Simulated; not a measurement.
# Run report: CH₉AlAsN, geometry relaxation (part 3 of 3)

CH₉AlAsN; RKS PBE0-D4/def2-TZVP. The geometry is a transition state displaced along its imaginary mode. The reaction was set up to form Al1–As6 and H2–H5 and to break Al1–H2 and H5–As6 (atoms counted from 1 in the order of the input); sticks are drawn by distance alone.

Geometry of the input (Å):
```
Al -0.4029  0.4390  0.1762
H  -1.6945  0.6893  -0.7070
C  1.1940  1.4267  -0.3725
N  -0.7130  -0.1608  1.8366
H  -1.1073  -0.5470  -1.2258
As -0.2030  -1.8296  -1.6386
H  1.2169  1.5376  -1.4616
H  2.1468  0.9995  -0.0503
H  1.1161  2.4359  0.0527
H  -0.1199  -0.1191  2.6115
H  -1.6090  -0.6704  2.0709
H  -0.8560  -2.6181  -0.5354
H  1.0318  -1.5832  -0.7567
```

### Trajectory as extended XYZ, continued
```
13
Properties=species:S:1:pos:R:3:forces:R:3 step=26 energy=-70100.42085
Al   -0.6456    0.7515    0.3176    0.0050  -0.0001   0.0023
H    -2.0054    1.0601   -0.4455    0.0011  -0.0016  -0.0007
C     1.1010    1.3956   -0.2691    0.0047   0.0035   0.0063
N    -0.7999   -0.0748    1.8797   -0.0031   0.0003   0.0036
H    -0.8278   -0.8937   -1.8465    0.0056  -0.0058  -0.0116
As   -0.1493   -2.2515   -1.6812    0.0358   0.0429   0.1068
H     1.1980    1.3730   -1.3580    0.0012  -0.0003   0.0002
H     1.9223    0.8099    0.1537   -0.0043   0.0011  -0.0026
H     1.2519    2.4354    0.0421   -0.0036  -0.0074  -0.0015
H    -0.0373   -0.3184    2.4908   -0.0010   0.0036  -0.0054
H    -1.6742   -0.3699    2.2829   -0.0001  -0.0016   0.0011
H    -0.5308   -2.3096   -0.2038    0.0313  -0.0011  -0.0808
H     1.1970   -1.6078   -1.3627   -0.0727  -0.0336  -0.0177
13
Properties=species:S:1:pos:R:3:forces:R:3 step=27 energy=-70100.42116
Al   -0.6463    0.7471    0.3186    0.0012   0.0073   0.0050
H    -2.0049    1.0549   -0.4469    0.0011  -0.0036  -0.0021
C     1.1013    1.3901   -0.2663    0.0056   0.0006   0.0040
N    -0.8041   -0.0715    1.8844   -0.0035  -0.0026   0.0019
H    -0.8327   -0.8958   -1.8619   -0.0006  -0.0125   0.0198
As   -0.1554   -2.2516   -1.6761    0.0622   0.0240   0.0711
H     1.1994    1.3676   -1.3552    0.0014  -0.0002   0.0019
H     1.9217    0.8037    0.1572   -0.0042   0.0022  -0.0032
H     1.2524    2.4298    0.0452   -0.0035  -0.0078  -0.0009
H    -0.0427   -0.3119    2.4981   -0.0004   0.0021  -0.0036
H    -1.6790   -0.3671    2.2862    0.0018   0.0005   0.0011
H    -0.5069   -2.2908   -0.1913    0.0089   0.0245  -0.0755
H     1.1970   -1.6047   -1.3919   -0.0699  -0.0345  -0.0195
13
Properties=species:S:1:pos:R:3:forces:R:3 step=28 energy=-70100.42196
Al   -0.6475    0.7418    0.3216   -0.0029   0.0145   0.0070
H    -2.0046    1.0465   -0.4477    0.0015  -0.0066  -0.0038
C     1.1013    1.3828   -0.2614    0.0051  -0.0053  -0.0009
N    -0.8098   -0.0661    1.8927   -0.0047  -0.0062  -0.0014
H    -0.8386   -0.9054   -1.8778    0.0021  -0.0119   0.0048
As   -0.1598   -2.2575   -1.6735    0.0404   0.0301   0.0448
H     1.2016    1.3589   -1.3501    0.0002  -0.0002   0.0050
H     1.9206    0.7965    0.1644   -0.0035   0.0034  -0.0028
H     1.2516    2.4228    0.0493   -0.0016  -0.0057   0.0004
H    -0.0498   -0.3013    2.5100    0.0011  -0.0001  -0.0010
H    -1.6854   -0.3619    2.2930    0.0043   0.0029   0.0003
H    -0.4781   -2.2502   -0.1823    0.0030   0.0084  -0.0373
H     1.1984   -1.6069   -1.4382   -0.0449  -0.0234  -0.0152
13
Properties=species:S:1:pos:R:3:forces:R:3 step=29 energy=-70100.42268
Al   -0.6538    0.7328    0.3312   -0.0021  -0.0109  -0.0045
H    -2.0062    1.0209   -0.4526    0.0031   0.0006   0.0031
C     1.0999    1.3613   -0.2497   -0.0018  -0.0026  -0.0051
N    -0.8242   -0.0591    1.9101   -0.0071   0.0036   0.0048
H    -0.8520   -0.9279   -1.9288    0.0136  -0.0403   0.0046
As   -0.1682   -2.2660   -1.6541    0.0596   0.0902   0.0968
H     1.2032    1.3358   -1.3381   -0.0042  -0.0001   0.0085
H     1.9151    0.7715    0.1788   -0.0044   0.0034   0.0011
H     1.2534    2.4008    0.0606    0.0084   0.0023   0.0012
H    -0.0667   -0.2833    2.5348   -0.0009  -0.0002   0.0003
H    -1.7018   -0.3454    2.3131    0.0086   0.0018  -0.0035
H    -0.4059   -2.1339   -0.1477    0.0322   0.0047  -0.1142
H     1.2071   -1.6076   -1.5576   -0.1049  -0.0523   0.0070
13
Properties=species:S:1:pos:R:3:forces:R:3 step=30 energy=-70100.42331
Al   -0.6540    0.7291    0.3328   -0.0026   0.0039   0.0028
H    -2.0065    1.0176   -0.4504    0.0023  -0.0045   0.0002
C     1.0993    1.3589   -0.2481   -0.0012  -0.0039  -0.0043
N    -0.8244   -0.0561    1.9150   -0.0010  -0.0007   0.0008
H    -0.8537   -0.9337   -1.9447    0.0144  -0.0210   0.0017
As   -0.1689   -2.2674   -1.6575    0.0523   0.0603   0.0959
H     1.2024    1.3318   -1.3364   -0.0014  -0.0004   0.0041
H     1.9146    0.7701    0.1813   -0.0009   0.0008   0.0005
H     1.2530    2.3989    0.0606    0.0030   0.0001   0.0017
H    -0.0669   -0.2792    2.5400   -0.0016   0.0004  -0.0005
H    -1.7017   -0.3437    2.3176    0.0038   0.0005  -0.0012
H    -0.3967   -2.1160   -0.1536   -0.0120  -0.0104  -0.0708
H     1.2036   -1.6104   -1.5567   -0.0551  -0.0250  -0.0308
13
Properties=species:S:1:pos:R:3:forces:R:3 step=31 energy=-70100.42392
Al   -0.6561    0.7375    0.3468    0.0311  -0.0030   0.0062
H    -2.0067    1.0294   -0.4323   -0.0285  -0.0052  -0.0194
C     1.0980    1.3571   -0.2415    0.0063  -0.0021   0.0040
N    -0.8222   -0.0497    1.9278   -0.0067  -0.0025   0.0030
H    -0.8592   -0.9928   -2.0185   -0.0112   0.0192  -0.0099
As   -0.1492   -2.2904   -1.6553    0.0457   0.0188   0.0387
H     1.1983    1.3278   -1.3299   -0.0028  -0.0004   0.0018
H     1.9121    0.7659    0.1871   -0.0026  -0.0017  -0.0013
H     1.2577    2.3967    0.0655    0.0018   0.0035  -0.0019
H    -0.0629   -0.2749    2.5496    0.0039  -0.0022   0.0045
H    -1.6984   -0.3371    2.3327    0.0007  -0.0002   0.0015
H    -0.4134   -2.0766   -0.1679   -0.0077  -0.0032  -0.0106
H     1.2021   -1.5929   -1.5642   -0.0298  -0.0210  -0.0166
13
Properties=species:S:1:pos:R:3:forces:R:3 step=32 energy=-70100.42482
Al   -0.6570    0.7223    0.3498    0.0256   0.0041   0.0024
H    -2.0074    1.0070   -0.4331   -0.0246  -0.0075  -0.0166
C     1.0969    1.3411   -0.2394    0.0071   0.0074   0.0064
N    -0.8247   -0.0480    1.9392   -0.0022  -0.0044   0.0087
H    -0.8626   -1.0020   -2.0609    0.0126  -0.0257   0.0121
As   -0.1452   -2.2811   -1.6406    0.0025   0.0451   0.0258
H     1.1981    1.3064   -1.3274   -0.0013  -0.0012  -0.0005
H     1.9111    0.7530    0.1932   -0.0007  -0.0040  -0.0017
H     1.2555    2.3825    0.0624    0.0002   0.0007  -0.0018
H    -0.0659   -0.2653    2.5645    0.0014  -0.0019   0.0026
H    -1.7006   -0.3348    2.3448   -0.0019  -0.0001   0.0030
H    -0.4020   -2.0042   -0.1600   -0.0021   0.0019  -0.0331
H     1.2037   -1.5770   -1.5925   -0.0164  -0.0145  -0.0072
13
Properties=species:S:1:pos:R:3:forces:R:3 step=33 energy=-70100.42521
Al   -0.6571    0.7022    0.3554    0.0038   0.0038  -0.0019
H    -2.0084    0.9671   -0.4367   -0.0033  -0.0073  -0.0020
C     1.0958    1.3236   -0.2346    0.0043   0.0192   0.0067
N    -0.8268   -0.0440    1.9569    0.0090   0.0000   0.0086
H    -0.8617   -1.0125   -2.1122    0.0422  -0.0797   0.0123
As   -0.1441   -2.2714   -1.6267   -0.0685   0.1106   0.0484
H     1.1979    1.2813   -1.3222    0.0009  -0.0018  -0.0026
H     1.9109    0.7404    0.2029    0.0007  -0.0052  -0.0013
H     1.2517    2.3675    0.0599   -0.0017  -0.0055  -0.0011
H    -0.0688   -0.2498    2.5875   -0.0056   0.0017  -0.0038
H    -1.7026   -0.3295    2.3637   -0.0048  -0.0017   0.0025
H    -0.3934   -1.9033   -0.1601    0.0234  -0.0287  -0.0713
H     1.2067   -1.5716   -1.6340   -0.0004  -0.0054   0.0054
13
Properties=species:S:1:pos:R:3:forces:R:3 step=34 energy=-70100.42572
Al   -0.6558    0.7046    0.3571    0.0001  -0.0024  -0.0014
H    -2.0071    0.9623   -0.4375   -0.0002  -0.0041   0.0001
C     1.0967    1.3282   -0.2322    0.0014   0.0140   0.0044
N    -0.8257   -0.0412    1.9589    0.0069   0.0006   0.0034
H    -0.8601   -1.0148   -2.1203    0.0210  -0.0405   0.0232
As   -0.1507   -2.2736   -1.6304   -0.0261   0.0458   0.0214
H     1.1986    1.2869   -1.3199    0.0004  -0.0015  -0.0016
H     1.9120    0.7448    0.2044    0.0003  -0.0036  -0.0005
H     1.2520    2.3719    0.0633   -0.0006  -0.0041  -0.0004
H    -0.0680   -0.2456    2.5903   -0.0034   0.0020  -0.0014
H    -1.7013   -0.3292    2.3644   -0.0029  -0.0006   0.0013
H    -0.3946   -1.9127   -0.1634    0.0017  -0.0016  -0.0484
H     1.2040   -1.5817   -1.6347    0.0012  -0.0039   0.0000
13
Properties=species:S:1:pos:R:3:forces:R:3 step=35 energy=-70100.42600
Al   -0.6537    0.7021    0.3588   -0.0058   0.0002   0.0039
H    -2.0055    0.9493   -0.4393    0.0044  -0.0038   0.0014
C     1.0972    1.3318   -0.2291   -0.0014   0.0041  -0.0011
N    -0.8239   -0.0371    1.9639    0.0048   0.0007  -0.0031
H    -0.8552   -1.0138   -2.1256    0.0001   0.0075  -0.0065
As   -0.1578   -2.2760   -1.6380    0.0008  -0.0100  -0.0040
H     1.1995    1.2912   -1.3169    0.0008  -0.0007  -0.0002
H     1.9137    0.7496    0.2072    0.0005  -0.0013   0.0000
H     1.2498    2.3756    0.0671   -0.0006  -0.0028   0.0011
H    -0.0670   -0.2341    2.5984   -0.0019   0.0005  -0.0009
H    -1.6991   -0.3284    2.3680    0.0001   0.0007  -0.0003
H    -0.4017   -1.9123   -0.1750   -0.0021   0.0027   0.0106
H     1.2038   -1.5980   -1.6396    0.0004   0.0021  -0.0010
13
Properties=species:S:1:pos:R:3:forces:R:3 step=36 energy=-70100.42542 accepted=F
Al   -0.6546    0.7091    0.3634    0.0082  -0.0249  -0.0585
H    -2.0032    0.9424   -0.4417   -0.0149   0.0141   0.0050
C     1.0956    1.3337   -0.2293    0.0173  -0.0725  -0.0056
N    -0.8221   -0.0402    1.9614   -0.0352  -0.0055   0.0463
H    -0.8529   -1.0100   -2.1259    0.0006   0.0074  -0.0055
As   -0.1576   -2.2725   -1.6363    0.0000  -0.0136  -0.0020
H     1.1962    1.2831   -1.3174   -0.0107   0.0398   0.0191
H     1.9096    0.7449    0.2051   -0.0193   0.0304   0.0097
H     1.2508    2.3759    0.0672    0.0274   0.0225  -0.0185
H    -0.0670   -0.2362    2.5974    0.0232  -0.0011   0.0126
H    -1.6981   -0.3265    2.3677    0.0033  -0.0008  -0.0063
H    -0.4017   -1.9072   -0.1736   -0.0009   0.0017   0.0047
H     1.2050   -1.5966   -1.6381    0.0009   0.0024  -0.0008
13
Properties=species:S:1:pos:R:3:forces:R:3 step=37 energy=-70100.42604
Al   -0.6537    0.7014    0.3591   -0.0032  -0.0005   0.0001
H    -2.0053    0.9464   -0.4396    0.0019  -0.0023   0.0009
C     1.0970    1.3317   -0.2289   -0.0007  -0.0004  -0.0012
N    -0.8234   -0.0370    1.9644    0.0023   0.0001   0.0006
H    -0.8530   -1.0133   -2.1292   -0.0024   0.0009  -0.0010
As   -0.1589   -2.2759   -1.6371    0.0017  -0.0008  -0.0037
H     1.1993    1.2911   -1.3167    0.0002   0.0009   0.0004
H     1.9134    0.7491    0.2071   -0.0002   0.0000   0.0003
H     1.2497    2.3752    0.0677    0.0005  -0.0005   0.0005
H    -0.0667   -0.2330    2.5993   -0.0005   0.0004  -0.0002
H    -1.6986   -0.3282    2.3688    0.0002   0.0004  -0.0004
H    -0.4028   -1.9090   -0.1745   -0.0017   0.0042   0.0019
H     1.2031   -1.5985   -1.6403    0.0018  -0.0025   0.0017
13
Properties=species:S:1:pos:R:3:forces:R:3 step=38 energy=-70100.42613
Al   -0.6532    0.6949    0.3617   -0.0040  -0.0014  -0.0031
H    -2.0049    0.9282   -0.4406    0.0030   0.0006   0.0034
C     1.0961    1.3288   -0.2266   -0.0010  -0.0062  -0.0031
N    -0.8220   -0.0342    1.9714    0.0014   0.0001   0.0040
H    -0.8479   -1.0144   -2.1519    0.0039  -0.0046   0.0051
As   -0.1631   -2.2733   -1.6370    0.0018   0.0045   0.0036
H     1.1985    1.2878   -1.3144   -0.0001   0.0029   0.0012
H     1.9131    0.7470    0.2094   -0.0009   0.0019   0.0008
H     1.2475    2.3724    0.0702    0.0016   0.0019   0.0004
H    -0.0656   -0.2227    2.6090   -0.0013   0.0008  -0.0022
H    -1.6967   -0.3264    2.3762    0.0007   0.0000  -0.0007
H    -0.4060   -1.8818   -0.1794   -0.0034   0.0012  -0.0086
H     1.2041   -1.6064   -1.6481   -0.0018  -0.0017  -0.0008
13
Properties=species:S:1:pos:R:3:forces:R:3 step=39 energy=-70100.42616
Al   -0.6534    0.6932    0.3629   -0.0025  -0.0006  -0.0002
H    -2.0054    0.9231   -0.4396    0.0027   0.0006   0.0028
C     1.0953    1.3286   -0.2259   -0.0019  -0.0042  -0.0035
N    -0.8210   -0.0325    1.9744    0.0014   0.0001   0.0015
H    -0.8422   -1.0152   -2.1608   -0.0007  -0.0015   0.0005
As   -0.1645   -2.2741   -1.6378    0.0015   0.0027  -0.0013
H     1.1973    1.2892   -1.3137    0.0002   0.0015   0.0008
H     1.9128    0.7465    0.2090   -0.0003   0.0011   0.0004
H     1.2467    2.3718    0.0722    0.0006   0.0012   0.0010
H    -0.0642   -0.2187    2.6123   -0.0017   0.0006  -0.0025
H    -1.6951   -0.3258    2.3795    0.0008   0.0001  -0.0003
H    -0.4115   -1.8740   -0.1834    0.0006   0.0009  -0.0027
H     1.2052   -1.6121   -1.6493   -0.0007  -0.0024   0.0038
13
Properties=species:S:1:pos:R:3:forces:R:3 step=40 energy=-70100.42620
Al   -0.6542    0.6926    0.3639    0.0020   0.0004   0.0023
H    -2.0070    0.9216   -0.4369   -0.0005   0.0002   0.0001
C     1.0939    1.3286   -0.2262   -0.0018  -0.0005  -0.0029
N    -0.8194   -0.0316    1.9763   -0.0004  -0.0002  -0.0009
H    -0.8347   -1.0157   -2.1702   -0.0010   0.0019  -0.0021
As   -0.1649   -2.2750   -1.6387    0.0022   0.0006  -0.0002
H     1.1946    1.2925   -1.3142    0.0002  -0.0003   0.0003
H     1.9117    0.7453    0.2063    0.0004  -0.0002  -0.0002
H     1.2462    2.3710    0.0746   -0.0005   0.0001   0.0010
H    -0.0618   -0.2170    2.6133   -0.0004   0.0001  -0.0011
H    -1.6928   -0.3256    2.3825    0.0006   0.0000   0.0004
H    -0.4190   -1.8682   -0.1876   -0.0014  -0.0010   0.0023
H     1.2073   -1.6185   -1.6432    0.0005  -0.0010   0.0011
```

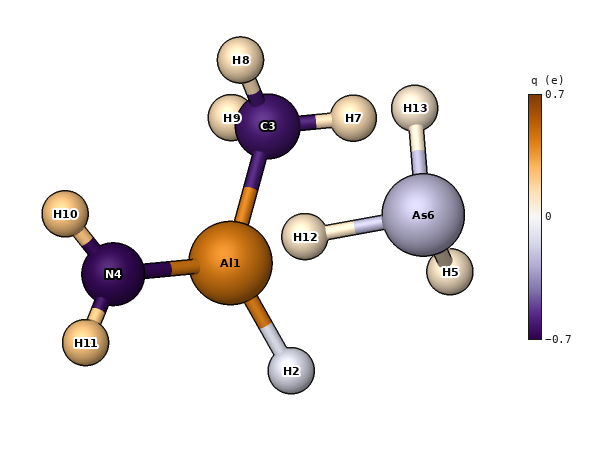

*Mulliken charges, as the colour of each atom (ball-and-stick view, seen at a tilt; atoms are numbered from 1 in the order of the input).*

By element: Al +0.46, H −0.11 to +0.23, C −0.62, N −0.67 and As −0.23 e.

### Results in brief

| quantity | value |
| --- | --- |
| outcome | converged |
| total energy | −70100.4262 eV |
| mean-field energy | −70100.2104 eV |
| dispersion energy | −0.2158 eV |
| SCF solution under orbital rotations | stable |
| largest force (length of the vector) at the end | 0.003 eV/Å |
| dipole moment | 1.09 D |
| hardware | 8 threads of AMD EPYC, 23 GiB of memory available, shared host |
| wall time | 74 s (CPU time 8.1 min) |
| peak memory | 0.65 GiB |
